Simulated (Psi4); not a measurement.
# C4H8 (isobutene) at HF/def2-SVP (ints tolerance 1e-06, sweep point 3)

Aim: the vertical ionisation energy of C4H8 (isobutene) at HF/def2-SVP (ints tolerance 1e-06, sweep point 3), from 2 runs. The job is set up through a Python script.

The calculation is run with Psi4 1.11.

4 further runs of the same task are left out: 4 set aside as unsound or not needed.

### Step 1. Starting point

C4H8: 12 atoms, total charge 0, spin state singlet. SMILES: `C=C(C)C`. The coordinates come from a PBE0-D4/def2-TZVP relaxation.

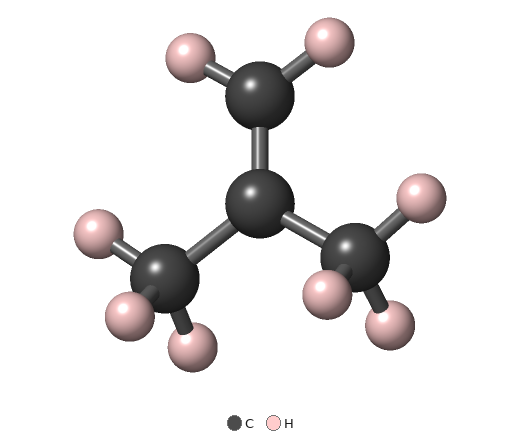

Viewed from a chosen angle; carbon dark grey, hydrogen pink.

### Step 2. The energy at HF/def2-SVP (ints tolerance 1e-06, sweep point 3)

c4h8.py reads:

```python
import psi4

psi4.set_memory('1600 MB')
psi4.set_num_threads(1)
psi4.core.set_output_file('run.log', False)

geom = psi4.geometry("""
0 1
C     -1.08492956     2.66731063    -0.47411339
C     -0.15138596     0.37169023    -0.06610262
C      0.10007990    -0.71010239     2.53297000
C      0.71639517    -1.29650330    -2.17626530
H     -1.25757494     3.43011748    -2.36850714
H     -1.70850139     3.85838611     1.07279752
H     -0.97636480    -2.46970197     2.70289417
H     -0.56538716     0.60148093     3.97656958
H      2.07233036    -1.18619999     2.94217130
H     -0.33701376    -3.07811819    -2.18406987
H      0.48055735    -0.39340318    -4.01362711
H      2.71183258    -1.79497526    -1.94471715
units bohr
symmetry c1
""")

psi4.set_options({
    'reference': 'rhf',
    'puream': True,
    'scf_type': 'direct',
    'ints_tolerance': 1e-06,
    'maxiter': 60,
})

e, wfn = psi4.energy('hf/def2-SVP', molecule=geom, return_wfn=True)
print(f'hf/def2-SVP energy: {e:.10f} Eh')
for k, v in sorted(psi4.core.scalar_variables().items()):
    print(f'{k:45s} {v:18.10f}')
```

Started as:

```
$ python c4h8.py
```

run.log, cut to the lines that bear on the results:

```text
[...]
  Running in c1 symmetry.
[...]
  Nuclear repulsion =  120.176034527962145
[...]
  Multiplicity = 1
[...]
  Nalpha       = 16
  Nbeta        = 16
[...]
    Number of basis functions: 96
[...]
   @DF-RHF iter   1:  -155.87108567343330   -5.43616e-01   4.46567e-03 ADIIS/DIIS
[...]
   @RHF iter  10:  -156.00139917127049   -2.48844e-08   2.91398e-07 DIIS
[...]
    Orbital Energies [Eh]
    ---------------------
    Doubly Occupied:
       1A    -11.234723     2A    -11.224579     3A    -11.224542
       4A    -11.213611     5A     -1.081678     6A     -0.932770
       7A     -0.917602     8A     -0.712387     9A     -0.621171
      10A     -0.612410    11A     -0.591397    12A     -0.536916
      13A     -0.521339    14A     -0.517069    15A     -0.482022
      16A     -0.347425
[...]
  @RHF Final Energy:  -156.00139917127049
   => Energetics <=
    Nuclear Repulsion Energy =            120.1760345279621447
    One-Electron Energy =                -446.8115821561440271
    Two-Electron Energy =                 170.6341484569113902
    Total Energy =                       -156.0013991712704922
[...]
 Multipole Moments:
 ------------------------------------------------------------------------------------
     Multipole            Electronic (a.u.)      Nuclear  (a.u.)        Total (a.u.)
 ------------------------------------------------------------------------------------
 L = 1.  Multiply by 2.5417464519 to convert [e a0] to [Debye]
 Dipole X            :         -0.4537018            0.5349890            0.0812872
 Dipole Y            :          1.1153276           -1.3155160           -0.2001884
 Dipole Z            :         -0.1982618            0.2338355            0.0355737
 Magnitude           :                                                    0.2189714
[...]
```

Standard output:

```text
hf/def2-SVP energy: -156.0013991713 Eh
CURRENT ENERGY                                   -156.0013991713
CURRENT REFERENCE ENERGY                         -156.0013991713
DD SOLVATION ENERGY                                 0.0000000000
HF KINETIC ENERGY                                 155.1480227397
HF POTENTIAL ENERGY                              -311.1494219109
HF TOTAL ENERGY                                  -156.0013991713
HF VIRIAL RATIO                                     2.0055004016
NUCLEAR REPULSION ENERGY                          120.1760345280
ONE-ELECTRON ENERGY                              -446.8115821561
PCM POLARIZATION ENERGY                             0.0000000000
PE ENERGY                                           0.0000000000
SCF ITERATION ENERGY                             -156.0013991713
SCF ITERATIONS                                     10.0000000000
SCF TOTAL ENERGY                                 -156.0013991713
TWO-ELECTRON ENERGY                               170.6341484569
```

It took 5.7 s on 1 thread of Intel Xeon at 2.70GHz, shared host; peak memory 0.22 GiB.

### Step 3. The doublet cation, same level

c4h8.py reads:

```python
import psi4

psi4.set_memory(1600000000)
psi4.set_num_threads(1)
psi4.core.set_output_file('run.log', False)

m = psi4.geometry("""
1 2
C     -1.08492956     2.66731063    -0.47411339
C     -0.15138596     0.37169023    -0.06610262
C      0.10007990    -0.71010239     2.53297000
C      0.71639517    -1.29650330    -2.17626530
H     -1.25757494     3.43011748    -2.36850714
H     -1.70850139     3.85838611     1.07279752
H     -0.97636480    -2.46970197     2.70289417
H     -0.56538716     0.60148093     3.97656958
H      2.07233036    -1.18619999     2.94217130
H     -0.33701376    -3.07811819    -2.18406987
H      0.48055735    -0.39340318    -4.01362711
H      2.71183258    -1.79497526    -1.94471715
units au
symmetry c1
""")

psi4.set_options({
    'basis': 'def2-SVP',
    'reference': 'uhf',
    'puream': True,
    'scf_type': 'direct',
    'ints_tolerance': 1e-06,
    'maxiter': 100,
})

energy_value, wavefunction = psi4.energy('hf', molecule=m, return_wfn=True)
print(f'total energy {energy_value:.8f} hartree = {energy_value * 27.211386:.5f} eV')
```

Started as:

```
$ python c4h8.py
```

run.log, cut to the lines that bear on the results:

```text
[...]
  Running in c1 symmetry.
[...]
  Nuclear repulsion =  120.176034527962145
[...]
  Multiplicity = 2
[...]
  Nalpha       = 16
  Nbeta        = 15
[...]
    Number of basis functions: 96
[...]
   @DF-UHF iter   1:  -155.60326606067002   -2.75796e-01   3.57014e-03 DIIS/ADIIS
[...]
   @UHF iter  12:  -155.70678875500596   -2.66847e-08   3.58071e-07 DIIS
[...]
   @S^2 Observed:                7.550891520E-01
[...]
    Orbital Energies [Eh]
    ---------------------
    Alpha Occupied:
       1A    -11.551912     2A    -11.529138     3A    -11.439469
       4A    -11.439450     5A     -1.383572     6A     -1.193012
       7A     -1.159960     8A     -0.977789     9A     -0.891876
      10A     -0.861266    11A     -0.830732    12A     -0.755226
      13A     -0.754275    14A     -0.750730    15A     -0.721287
      16A     -0.673009
    Alpha Virtual:
      17A     -0.115631    18A     -0.004822    19A      0.033320
      20A      0.038668    21A      0.064169    22A      0.078770
      23A      0.083069    24A      0.119340    25A      0.140156
[...]
  @UHF Final Energy:  -155.70678875500596
   => Energetics <=
    Nuclear Repulsion Energy =            120.1760345279621447
    One-Electron Energy =                -438.8138753884788343
    Two-Electron Energy =                 162.9310521055107301
    Total Energy =                       -155.7067887550059595
  UHF NO Occupations:
  HONO-2 :   14  A 1.9996416
  HONO-1 :   15  A 1.9986854
[...]
 Multipole Moments:
 ------------------------------------------------------------------------------------
     Multipole            Electronic (a.u.)      Nuclear  (a.u.)        Total (a.u.)
 ------------------------------------------------------------------------------------
 L = 1.  Multiply by 2.5417464519 to convert [e a0] to [Debye]
 Dipole X            :         -0.7225155            0.5349890           -0.1875265
 Dipole Y            :          1.7762740           -1.3155160            0.4607580
 Dipole Z            :         -0.3157422            0.2338355           -0.0819068
 Magnitude           :                                                    0.5041555
[...]
```

Standard output:

```text
total energy -155.70678876 hartree = -4236.99753 eV
```

Wall time 5.1 s (1 thread of Intel Xeon at 2.70GHz, shared host); peak memory 0.22 GiB.

### Step 4. What came out

At HF/def2-SVP (ints tolerance 1e-06, sweep point 3):

| quantity | value |
| --- | --- |
| singlet C4H8: total energy | -156.00140 Eh |
| singlet C4H8: dipole moment | 0.56 D |
| singlet C4H8: HOMO energy | -9.45 eV |
| singlet C4H8: LUMO energy | 4.79 eV |
| singlet C4H8: HOMO–LUMO gap | 14.24 eV |
| doublet cation: total energy | -155.70679 Eh |
| doublet cation: HOMO energy (highest over α and β) | -18.31 eV |
| doublet cation: LUMO energy (lowest over α and β) | -6.67 eV |
| doublet cation: ⟨S²⟩ | 0.755 |
| vertical ionisation energy (to the doublet cation) | 8.017 eV |

**Reading.** Removing an electron at fixed nuclei costs 8.02 eV (185 kcal/mol). The negative HOMO energy of the first species, 9.45 eV, lies 1.44 eV above that difference.
